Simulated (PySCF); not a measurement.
C$_{6}$H$_{8}$OSi

Input

```
{"job": {"kind": "uv", "xc": "B3LYP", "basis": "def2-SVPD", "nstates": 8, "ntriplets": 3}, "charge": 0, "multiplicity": 1}
Si    -2.610446     0.507005    -0.492347
O     -1.232746    -0.276510    -0.846008
C      0.014785    -0.164810    -0.309126
C      0.867820     1.041332    -0.522314
C      2.006445     0.785999     0.115999
C      1.835951    -0.566841     0.714532
C      0.370485    -0.771662     1.040905
C      0.913871    -1.380454    -0.172713
H     -3.500159    -0.179905    -1.414367
H     -2.495273     1.943440    -0.756499
H     -2.976499     0.331899     0.916009
H      0.559305     1.895078    -1.090535
H      2.887966     1.387891     0.212389
H      2.610947    -1.040619     1.296223
H     -0.184198    -1.135288     1.880066
H      0.924145    -2.367611    -0.583625
```

Launched as:

```sh
OMP_NUM_THREADS=1 python probes_run.py task.json out
```

Geometry: GFN2-xTB.

Method: B3LYP/def2-SVPD, SCF density, gas phase (PySCF 2.14.0).

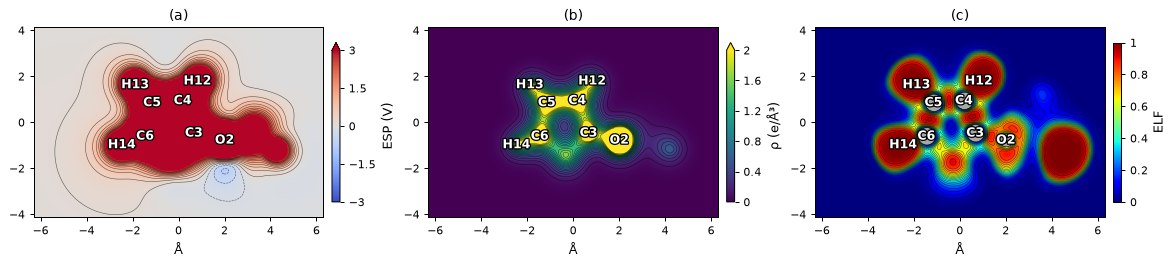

Figure 1. (a) electrostatic potential; (b) total electron density; (c) ELF on the plane of atoms C3, C4 and H12. Grey discs cover the atomic cores in the ELF map.

> What do the fields say about this system?

- Atoms in the plane: O, C and H.
- C–C (1.33 Å): ρ at the midpoint is about 2.3 e/Å³; the ELF peaks at about 0.90 between the atoms; a short, multiple covalent bond.
- C–O (1.36 Å): ρ is about 2.3 e/Å³ halfway, with its minimum of 1.9 e/Å³ about 0.5 Å from C; the ELF peaks at about 0.90 between the atoms; a polar covalent bond.
- C–H (1.07 Å): ρ is about 2 e/Å³ halfway; the ELF climbs to about 1 towards the hydrogen, as it does in any bond to H: a covalent bond by its length.
- C–C (1.49 Å): ρ is about 1.8 e/Å³ halfway; the ELF peaks at about 0.95 between the atoms, as expected for a covalent bond.
- The ELF also peaks beside O2, away from the bonds: lone-pair regions.
- In this plane, outside the dense part of the molecule, the potential is most negative (−0.8 V) near O2.

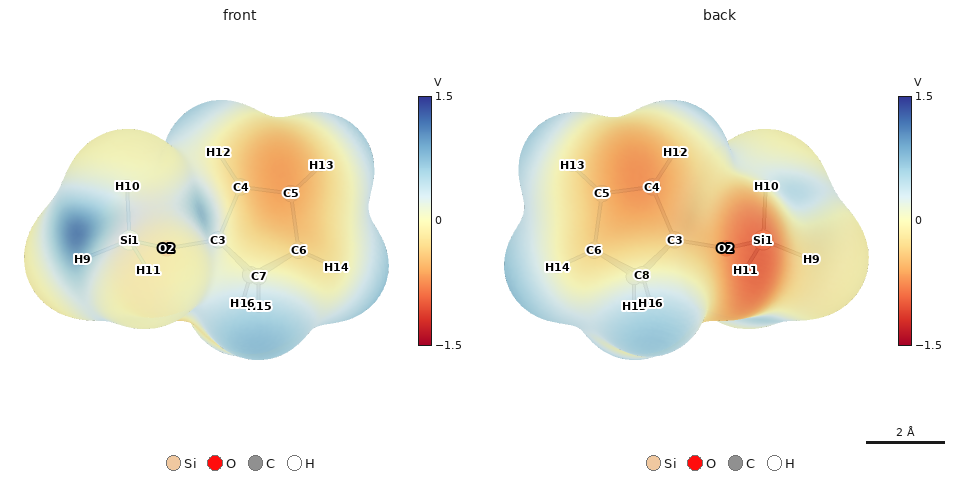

Figure 2. The molecular electrostatic potential painted on the density surface at 0.001 e/bohr³, seen from the front and from behind; red is negative and blue positive.

> Describe the electrostatic potential map.

The most negative region (about −1.0 V, or −23 kcal/mol for a unit charge) lies over O2, the most positive (about +1.0 V, or +23 kcal/mol for a unit charge) over Si1.

> What dipole moment does the calculation give?

Its dipole moment is 0.99 D.

The TDDFT B3LYP/def2-SVPD run behind this (16 atoms in its input) needed 94 s on one thread of Arm Neoverse N1, with a peak memory of 0.91 GiB. The host was shared, so the time is rough.
